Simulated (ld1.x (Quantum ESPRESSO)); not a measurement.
# An RRKJ potential for phosphorus, from input to tests

Do these settings give a usable potential? It is generated, then checked for transferability, scattering, ghosts and hardness.

Method: ld1.x (Quantum ESPRESSO) 7.5, PW91, non-relativistic.

### 1 Starting point

The settings as typed:

| Property | Result |
| --- | --- |
| element | phosphorus (P, Z = 15) |
| type | norm-conserving RRKJ (Kleinman–Bylander form) |
| frozen core | [Ne] |
| valence charge | 5 |
| reference configuration | 3s2 3p3 |
| partial waves | 3s (bound): rc 1.38 bohr; 3p (bound): rc 1.20 bohr; 3d channel at 0.4 Ry: rc 1.06 bohr |
| local potential | the d channel |
| core correction | a·sin(br)/r model core inside 0.85 bohr |

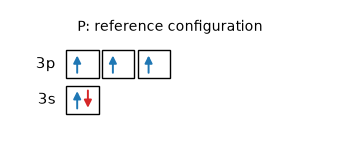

The outer shells as boxes. The arrows follow Hund's rule for the drawing; the calculation itself is spin-unpolarised.

The nodes and maxima of the atom's own shells, from an earlier all-electron run, set the scale for the radii.

All-electron outer shells of the reference configuration (PW91, non-relativistic, ld1.x):

```json
{"shell": "2s", "level (eV)": "-173.13", "outermost node (bohr)": "0.14", "outermost maximum (bohr)": "0.42"}
{"shell": "2p", "level (eV)": "-124.69", "outermost node (bohr)": "–", "outermost maximum (bohr)": "0.36"}
{"shell": "3s", "level (eV)": "-13.94", "outermost node (bohr)": "0.66", "outermost maximum (bohr)": "1.58"}
{"shell": "3p", "level (eV)": "-5.56", "outermost node (bohr)": "0.64", "outermost maximum (bohr)": "1.83"}
```

### 2 Generating the potential

Input file P.in:

```
 &input
   title='P', zed=15., rel=0, dft='PW91', iswitch=3,
   config='[Ne] 3s2 3p3 3d-2',
   nld=3, rlderiv=1.50, eminld=-3.0, emaxld=5.0, deld=0.02
 /
 &inputp
   pseudotype=2, tm=.false., lloc=2,
   nlcc=.true., rcore=0.85,
   file_pseudopw='P.UPF', file_wfcaegen='ae.wfc', file_wfcncgen='nc.wfc', file_beta='beta', file_chi='chi'
 /
3
3S  1  0   2.00   0.00  1.38  1.38  0.0
3P  2  1   3.00   0.00  1.20  1.20  0.0
3D  3  2  -2.00   0.40  1.06  1.06  0.0
 &test
   configts(1)='3s2 3p3'
 /
```

Started as:

```sh
$ ld1.x < P.in > P.out
```

The output, P.out (without the banner and most projector matrices):

```text
     Program LD1 v.7.5
     --------------------------- All-electron run ----------------------------

     P

     atomic number is 15.00
     dft =PW91   lsd =0 sic =0 latt =0  beta=0.20 tr2=1.0E-14
     Exchange-correlation= PW91
                           (   1   4   2   2   0   0   0)
     mesh =1147 r(mesh) = 101.18493 a.u. xmin = -7.00 dx = 0.01250
     1 Ry =  13.60569312 eV

     n l     nl                  e(Ry)          e(Ha)          e(eV)
     1 0     1S 1( 2.00)      -152.7801       -76.3901     -2078.6797
     2 0     2S 1( 2.00)       -12.7247        -6.3624      -173.1289
     2 1     2P 1( 6.00)        -9.1645        -4.5822      -124.6891
     3 0     3S 1( 2.00)        -1.0247        -0.5123       -13.9415
     3 1     3P 1( 3.00)        -0.4085        -0.2043        -5.5586

     final scf error:  4.0E-15 reached in  29 iterations

     Etot =    -682.387418 Ry,    -341.193709 Ha,   -9284.353796 eV

     Ekin =     681.412472 Ry,     340.706236 Ha,    9271.088989 eV
     Encl =   -1624.209113 Ry,    -812.104556 Ha,  -22098.490753 eV
     Eh   =     306.562088 Ry,     153.281044 Ha,    4170.989699 eV
     Exc  =     -46.152866 Ry,     -23.076433 Ha,    -627.941732 eV

     normalization and overlap integrals

     s(1S/1S) =  1.000000  <r> =   0.1040  <r2> =    0.0145  r(max) =   0.0684
     s(2S/2S) =  1.000000  <r> =   0.5218  <r2> =    0.3246  r(max) =   0.4187
     s(2P/2P) =  1.000000  <r> =   0.4857  <r2> =    0.2962  r(max) =   0.3559
     s(3S/3S) =  1.000000  <r> =   1.8993  <r2> =    4.2012  r(max) =   1.5753
     s(3P/3P) =  1.000000  <r> =   2.3714  <r2> =    6.7871  r(max) =   1.8302

     ------------------------ End of All-electron run ------------------------

     --------------------- Generating NC pseudopotential ---------------------

      Generating local pot.: lloc=2, matching radius rcloc =   1.0600

      Computing core charge for nlcc:

       r > 0.85 : true rho core
       r < 0.85 : rho core = a sin(br)/r    a=   8.31  b=   3.10

      Integrated core pseudo-charge :   3.08

      Wfc   3S  rcut= 1.373  Estimated cut-off energy=       64.32 Ry
      This function has    0 nodes for 0 < r <    1.373

      Wfc   3P  rcut= 1.212  Estimated cut-off energy=      114.59 Ry
      This function has    0 nodes for 0 < r <    1.212

     ------------------- End of pseudopotential generation -------------------

     [... the all-electron block is printed once more ...]


     Computing logarithmic derivative in   1.50790
     Computing logarithmic derivative in   1.50790
     Computing the partial wave expansion
     R is outside the sphere for l=    0 j= 0.00
     R is outside the sphere for l=    1 j= 0.00
       no projector for channel:   2

     ---------------------- Testing the pseudopotential ----------------------

     P

     atomic number is 15.00   valence charge is  5.00
     dft =PW91   lsd =0 sic =0 latt =0  beta=0.20 tr2=1.0E-14
     mesh =1147 r(mesh) = 101.18493 xmin = -7.00 dx = 0.01250

     n l     nl             e AE (Ry)        e PS (Ry)    De AE-PS (Ry)
     1 0     3S   1( 2.00)       -1.02468       -1.02468        0.00000
     2 1     3P   1( 3.00)       -0.40855       -0.40855        0.00000

     eps = 1.6E-17  iter =  1

     Etot =    -682.387418 Ry,    -341.193709 Ha,   -9284.353796 eV
     Etotps =   -17.707540 Ry,      -8.853770 Ha,    -240.923354 eV

     Ekin =       4.799508 Ry,       2.399754 Ha,      65.300627 eV
     Encl =     -27.977085 Ry,     -13.988542 Ha,    -380.647630 eV
     Ehrt =      10.401811 Ry,       5.200906 Ha,     141.523854 eV
     Ecxc =      -8.112631 Ry,      -4.056315 Ha,    -110.377963 eV
     (Ecc =      -4.799542 Ry,      -2.399771 Ha,     -65.301097 eV)
     Epseu=       3.180857 Ry,       1.590428 Ha,      43.277758 eV

     ---------------------- End of pseudopotential test ----------------------
```

Run time: 1.5 s. Hardware: 1 thread, shared host. This counts the later configuration tests of the new file too.

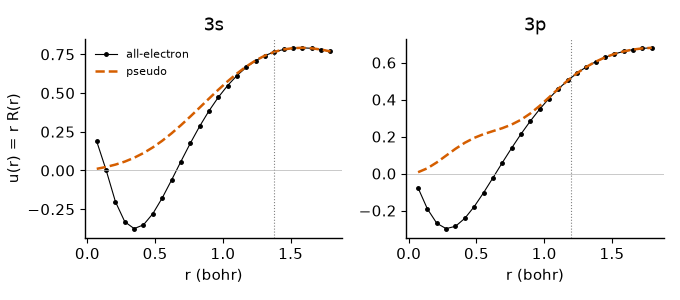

All-electron and pseudo partial waves (3s, 3p), with the matching radii dotted. The curves join 26 sampled radii.

### 3 Testing the new file in other configurations

Input file P.test.in:

```
 &input
   title='P', zed=15., rel=0, dft='PW91', iswitch=2,
   config='[Ne] 3s2 3p3 3d-2'
 /
 &test
   file_pseudo='P.UPF', nconf=8,
   configts(1)='3s2 3p3',
   configts(2)='3s2 3p2',
   configts(3)='3s2 3p1',
   configts(4)='3s2 3p0',
   configts(5)='3s1 3p4',
   configts(6)='3s2 3p2.5',
   configts(7)='3s2 3p3.3',
   configts(8)='3s1 3p0'
 /
```

Started as:

```sh
$ ld1.x < P.test.in > P.test.out
```

P.test.out, the pseudopotential blocks, each with the warnings that came before it:

```text
     ---------------------- Testing the pseudopotential ----------------------

     P

     atomic number is 15.00   valence charge is  5.00
     dft =PW91   lsd =0 sic =0 latt =0  beta=0.20 tr2=1.0E-14
     mesh =1147 r(mesh) = 101.18493 xmin = -7.00 dx = 0.01250

     n l     nl             e AE (Ry)        e PS (Ry)    De AE-PS (Ry)
     1 0     3S   1( 2.00)       -1.02468       -1.02468       -0.00000
     2 1     3P   1( 3.00)       -0.40855       -0.40855       -0.00000

     eps = 2.8E-15  iter = 18

     Etot =    -682.387418 Ry,    -341.193709 Ha,   -9284.353796 eV
     Etotps =   -17.707540 Ry,      -8.853770 Ha,    -240.923355 eV

     Ekin =       4.799508 Ry,       2.399754 Ha,      65.300628 eV
     Encl =     -27.977085 Ry,     -13.988543 Ha,    -380.647634 eV
     Ehrt =      10.401812 Ry,       5.200906 Ha,     141.523855 eV
     Ecxc =      -8.112631 Ry,      -4.056315 Ha,    -110.377963 eV
     (Ecc =      -4.799542 Ry,      -2.399771 Ha,     -65.301097 eV)
     Epseu=       3.180857 Ry,       1.590428 Ha,      43.277759 eV

     ---------------------- End of pseudopotential test ----------------------

     ---------------------- Testing the pseudopotential ----------------------

     P

     [...]
     n l     nl             e AE (Ry)        e PS (Ry)    De AE-PS (Ry)
     1 0     3S   1( 2.00)       -1.70968       -1.70881       -0.00087
     2 1     3P   1( 2.00)       -1.04952       -1.04900       -0.00051

     eps = 8.2E-15  iter =  9

     Etot =    -681.668003 Ry,    -340.834002 Ha,   -9274.565665 eV
     Etotps =   -16.988366 Ry,      -8.494183 Ha,    -231.138493 eV
     dEtot_ae =       0.719414 Ry
     dEtot_ps =       0.719174 Ry,   Delta E=       0.000240 Ry

     [...]
     ---------------------- End of pseudopotential test ----------------------

     ---------------------- Testing the pseudopotential ----------------------

     P

     [...]
     n l     nl             e AE (Ry)        e PS (Ry)    De AE-PS (Ry)
     1 0     3S   1( 2.00)       -2.49394       -2.49206       -0.00188
     2 1     3P   1( 1.00)       -1.79005       -1.78978       -0.00027

     eps = 1.0E-15  iter =  9

     Etot =    -680.255398 Ry,    -340.127699 Ha,   -9255.346189 eV
     Etotps =   -15.576327 Ry,      -7.788163 Ha,    -211.926721 eV
     dEtot_ae =       2.132020 Ry
     dEtot_ps =       2.131213 Ry,   Delta E=       0.000806 Ry

     [...]
     ---------------------- End of pseudopotential test ----------------------

     BEWARE! Errors in PS-KS equations
     Warning: n=1, l=0 expected 0 nodes, found 1
     Warning: n=2, l=1 expected 0 nodes, found 1
     ---------------------- Testing the pseudopotential ----------------------

     P

     [...]
     n l     nl             e AE (Ry)        e PS (Ry)    De AE-PS (Ry)
     1 0     3S   1( 2.00)       -3.35106       -3.51588        0.16482  !
     2 1     3P   1( 0.00)       -2.60581       -2.60581        0.00000

     eps = 9.9E-15  iter = 74

     Etot =    -678.062818 Ry,    -339.031409 Ha,   -9225.514618 eV
     Etotps =   -11.831303 Ry,      -5.915652 Ha,    -160.973081 eV
     dEtot_ae =       4.324600 Ry
     dEtot_ps =       5.876237 Ry,   Delta E=      -1.551637 Ry

     [...]
     ---------------------- End of pseudopotential test ----------------------

     ---------------------- Testing the pseudopotential ----------------------

     P

     [...]
     n l     nl             e AE (Ry)        e PS (Ry)    De AE-PS (Ry)
     1 0     3S   1( 1.00)       -1.07567       -1.07496       -0.00071
     2 1     3P   1( 4.00)       -0.44948       -0.44921       -0.00028

     eps = 2.5E-15  iter = 11

     Etot =    -681.766144 Ry,    -340.883072 Ha,   -9275.900937 eV
     Etotps =   -17.086470 Ry,      -8.543235 Ha,    -232.473262 eV
     dEtot_ae =       0.621274 Ry
     dEtot_ps =       0.621070 Ry,   Delta E=       0.000203 Ry

     [...]
     ---------------------- End of pseudopotential test ----------------------

     ---------------------- Testing the pseudopotential ----------------------

     P

     [...]
     n l     nl             e AE (Ry)        e PS (Ry)    De AE-PS (Ry)
     1 0     3S   1( 2.00)       -1.35259       -1.35224       -0.00035
     2 1     3P   1( 2.50)       -0.71463       -0.71440       -0.00023

     eps = 3.3E-15  iter = 14

     Etot =    -682.107938 Ry,    -341.053969 Ha,   -9280.551285 eV
     Etotps =   -17.428114 Ry,      -8.714057 Ha,    -237.121568 eV
     dEtot_ae =       0.279479 Ry
     dEtot_ps =       0.279426 Ry,   Delta E=       0.000053 Ry

     [...]
     ---------------------- End of pseudopotential test ----------------------

     ---------------------- Testing the pseudopotential ----------------------

     P

     [...]
     n l     nl             e AE (Ry)        e PS (Ry)    De AE-PS (Ry)
     1 0     3S   1( 2.00)       -0.84500       -0.84512        0.00012
     2 1     3P   1( 3.30)       -0.24141       -0.24150        0.00008

     eps = 7.4E-15  iter = 23

     Etot =    -682.484567 Ry,    -341.242283 Ha,   -9285.675576 eV
     Etotps =   -17.804701 Ry,      -8.902351 Ha,    -242.245304 eV
     dEtot_ae =      -0.097149 Ry
     dEtot_ps =      -0.097161 Ry,   Delta E=       0.000012 Ry

     [...]
     ---------------------- End of pseudopotential test ----------------------

     Warning: convergence not achieved
     ---------------------- Testing the pseudopotential ----------------------

     P

     [...]
     n l     nl             e AE (Ry)        e PS (Ry)    De AE-PS (Ry)
     1 0     3S   1( 1.00)       -4.29102       -4.77549        0.48447  !
     2 1     3P   1( 0.00)       -3.50624       -3.54478        0.03854  !

     eps = 1.2E+00  iter =201

     Etot =    -674.243181 Ry,    -337.121590 Ha,   -9173.545808 eV
     Etotps =    -9.575031 Ry,      -4.787515 Ha,    -130.274930 eV
     dEtot_ae =       8.144237 Ry
     dEtot_ps =       8.132509 Ry,   Delta E=       0.011728 Ry

     [...]
     ---------------------- End of pseudopotential test ----------------------
```

2 tests gave no usable energy difference (3s2 3p0; 3s1 3p0).

The tests as a table, with energies relative to 3s2 3p3.

```tsv
valence configuration	charge	ΔE all-electron (eV)	error AE − PS (meV)
3s2 3p2	+1	9.788	+3.3
3s2 3p1	+2	29.008	+11
3s1 3p4	0	8.453	+2.8
3s2 3p2.5	+0.5	3.803	+0.7
3s2 3p3.3	-0.3	-1.322	+0.2
```

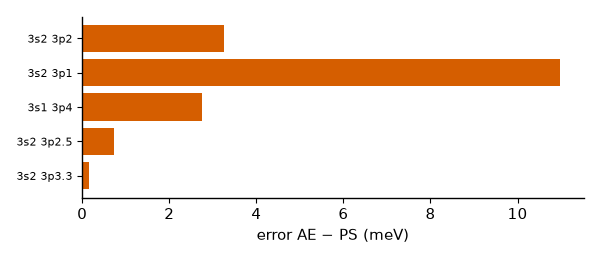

Error of the potential in each test configuration.

### 4 Logarithmic derivatives

Taken from the files of the generation run. The phase is arctan(r·u′/u) with u = r·R, unwrapped, with energies in Ry. A pole is an energy at which the radial function vanishes at the test radius. The pseudo phase is shifted by a multiple of π to meet the all-electron one at the reference energy. Levels narrower than the energy grid can be missing from the poles. The last column is the largest difference on the grid between −1 and +1 Ry.

| channel | radius (bohr) | reference (Ry) | poles AE | poles PS | window around the reference with phases within 0.05 rad (Ry) | largest difference near zero (rad) |
| --- | --- | --- | --- | --- | --- | --- |
| s | 1.51 | -1.02 | none | none | above -2.9 | 0.009 |
| p | 1.51 | -0.41 | none | 3.58 | below 0.8 | 0.056 |
| d | 1.51 | 0.40 | none | none | the whole range | 0.000 |

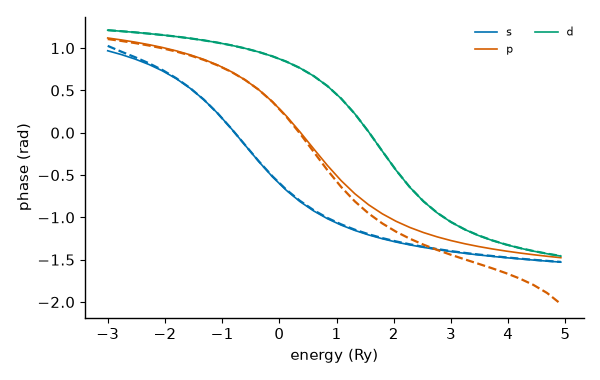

Phases by channel: all-electron solid, pseudo dashed.

### 5 Plane-wave convergence, by spherical Bessel functions

A separate test, outside the generator: the pseudo-atom's Hamiltonian at the reference potential is diagonalised in spherical Bessel functions j_l(qr) that vanish at 20 bohr, with q² up to the cutoff.

All-electron valence levels (Ry): 3s -1.0247, 3p -0.4086. The lowest levels of each channel (Ry) by cutoff; the last column sums, over occupied levels, occupation times the distance from the level at 400 Ry. A positive value at high cutoff is not a bound level.

```
cutoff (Ry)     s #1     s #2     p #1    d #1    f #1  Σ f·Δε (mRy)
          8  -0.9966  -0.0345  -0.3781  0.0676  0.1190         147.8
         18  -1.0230  -0.0349  -0.3811  0.0672  0.1190          85.6
         30  -1.0513  -1.0203  -0.3822  0.0671  0.1190          87.7
         50  -3.0269  -1.0247  -0.3933  0.0670  0.1190          46.0
         70  -3.3634  -1.0247  -0.4056  0.0670  0.1190           8.9
         90  -3.4251  -1.0247  -0.4084  0.0670  0.1190           0.6
        110  -3.4341  -1.0247  -0.4085  0.0670  0.1190           0.3
        400  -3.4373  -1.0247  -0.4086  0.0670  0.1190           0.0
```

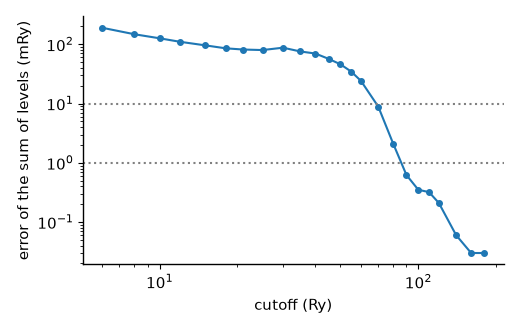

Occupation-weighted error of the valence levels against the cutoff; the dotted lines mark 10 and 1 mRy.

The sum stays within 10 mRy from 70 Ry and within 1 mRy from 90 Ry. The sum leaves out empty levels, which can need more. Ghost test: ghost state, bound below the all-electron valence or empty levels of the same l: s at -46.8 eV.

### 6 Results

| quantity | value |
| --- | --- |
| cutoffs for 10 and 1 mRy, occupied levels | 70 Ry and 90 Ry |
| bound ghosts | s at -46.77 eV |
| largest test error (AE − PS) | +11 meV, for 3s2 3p1 (2 tests unsolved) |
| largest phase difference near zero energy, channels read | 0.056 rad |

**Reading.** A bound ghost (s) makes it unfit for use: electrons can fall into a state that the atom doesn't have. The worst unpolarised test, 3s2 3p1, is off by 11 meV on 29.0 eV; by total energies transferability rates as good where solved. Atomic tests can pass in spite of a ghost, since they solve only for the levels asked. Of the tests 2 gave no usable energy difference, which is a warning in itself. By its cutoff, 70 Ry for the looser tolerance, it is of middling hardness. The slowest occupied level is 3p: taken alone it needs 80 Ry to come within 1 mRy, against 35 Ry for 3s. Of the channels read, p scatters worst near zero energy, by up to 0.06 rad.
